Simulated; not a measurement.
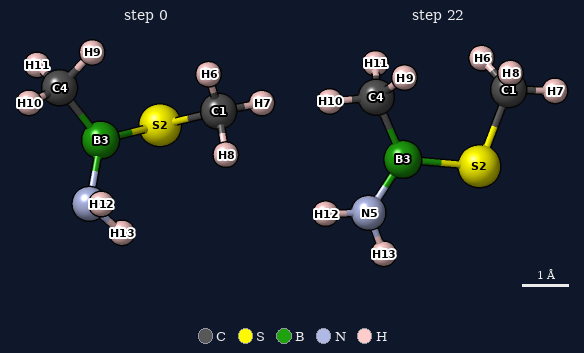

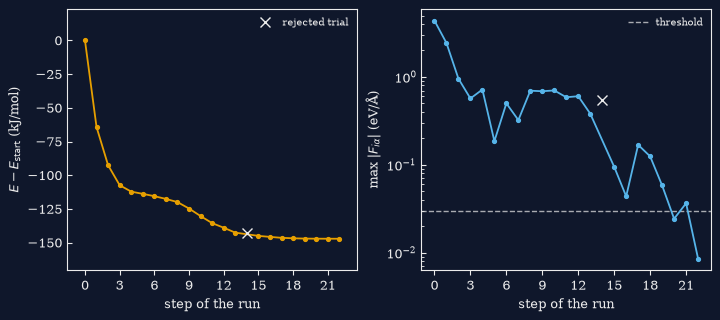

First and last geometry of a relaxation of C2H8BNS (coarse preliminary run), with the history of the run. The picture is a ball-and-stick view, seen at a tilt.

The start comes from a force field.

All numbers below come from an electronic-structure code, RKS PBE-D4/def2-SVP. Settings: force threshold 0.03 eV/Å; at most 200 steps.

Question: Read the history and describe the run.

Answer: It converged. H8 moves most after the best rigid fit: 1.83 Å. Largest moves by element: H 1.83 Å, S 1.46 Å, C 0.63 Å, B 0.61 Å, N 0.38 Å. Among the contacts that change: B3–N5 1.540 → 1.411 Å, N5–H13 1.097 → 1.020 Å, C4–H10 1.033 → 1.110 Å, C1–H6 1.035 → 1.107 Å. Bond angles that change, for instance: B3–N5–H13 105.4° → 124.2°, B3–N5–H12 108.1° → 122.2°, C1–S2–B3 93.2° → 103.5°. Among other motions, groups turn about S2–B3 by about 90°. After 21 accepted moves (22 points after the start) the energy has fallen by 147.1 kJ/mol. Largest force component: 4.4 eV/Å at the start, 0.0086 eV/Å at the end. The line search rejected the trial step at point 14 of the run, counted from 0. Cost: 26 s on 4 threads of Arm Neoverse V2 (shared host).
